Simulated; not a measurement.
## Run report: SiC$_{5}$, single-point calculation

The run: single-point calculation of SiC$_{5}$ (P4/mmm, 6 atoms in the cell). Method and program: DFT, PBE, plane waves, PAW.

The structure was made by a generator, so it may or may not be a known phase.

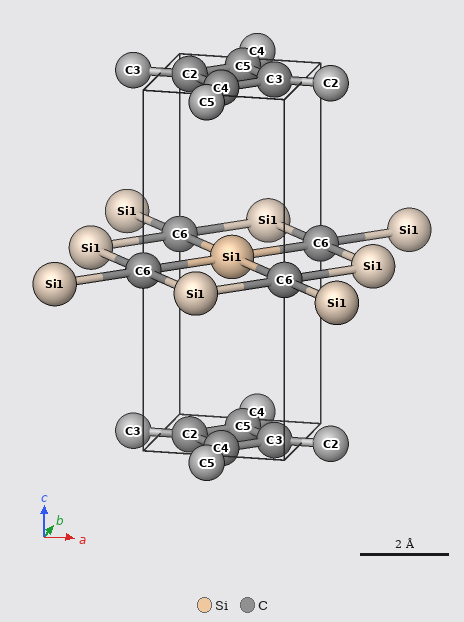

*The structure (ball-and-stick view of the cell of the calculation, seen slightly off an axis; neighbours outside the cell are drawn fainter; atoms are numbered from 1 in the order of the input).*

## Input file
```yaml
crystal:
  lattice:
    - [3.3333889682, 0.0, 0.0]
    - [0.0, 3.3333889682, 0.0]
    - [0.0, 0.0, 8.5427877357]
  atoms:
    - { symbol: Si, position: [0.5, 0.5, 0.5] }
    - { symbol: C, position: [0.1993527248, 0.5, 0.0] }
    - { symbol: C, position: [0.8006472752, 0.5, 0.0] }
    - { symbol: C, position: [0.5, 0.1993527248, 0.0] }
    - { symbol: C, position: [0.5, 0.8006472752, 0.0] }
    - { symbol: C, position: [0.0, 0.0, 0.5] }
basis:
  ecutwfc: 420
kpoints:
  mp_grid: { grid: [12, 12, 6] }
hamiltonian:
  xc: pbe
scf:
  occupations: { method: fermi_dirac, width: 0.3 }
  n_extra_bands: 0
  max_iter: 75
output:
  forces: true
  eigenvalues: true
  stress: true
```

Machine: 1 thread of Intel Xeon @ 2.50GHz (Skylake/Cascade Lake), 64 GiB of memory available, shared host.

Launched with:
```bash
dft run input.yaml --threads 1 --pin off --max-ram 2560MiB --backend cpu --events-out ev --progress --plain --runs-dir out
```

## Log
```
Error: inconsistent input (scf.n_extra_bands, scf.occupations.method): n_bands = 12 leaves no empty band above the 12 bands per channel that the deck's 24 electrons occupy, and the occupations search for the Fermi level (a smearing at a finite width, or tetrahedra): a level found among occupied bands alone can fill a metal as an insulator; raise scf.n_extra_bands until at least 13 bands are solved (omitted, it auto-derives to 20) (see scf.n_extra_bands in the input reference)
```

## What the run reported

```csv
quantity,value
outcome,refused by the program
space group (tolerance 0.01 Å),P4/mmm (123)
```

The input was spoiled on purpose: too few bands (`scf.n_extra_bands` and `scf.occupations`). Smearing needs empty bands above the Fermi level. The program refused the input: “inconsistent input (scf.n_extra_bands, scf.occupations.method): n_bands = 12 leaves no empty band above the 12 bands per channel that the deck's 24 electrons occupy, and the occupations search for the Fermi level (a smearing at a finite width, or tetrahedra): a level found among occupied bands alone can fill a metal as an insulator …”

Timing: the run behind this (6 atoms in its input) lasted 0.09 s of wall time on one thread of Intel Xeon Platinum 8259CL (Skylake/Cascade Lake). The machine was shared, so the time is rough. The program was a development build.
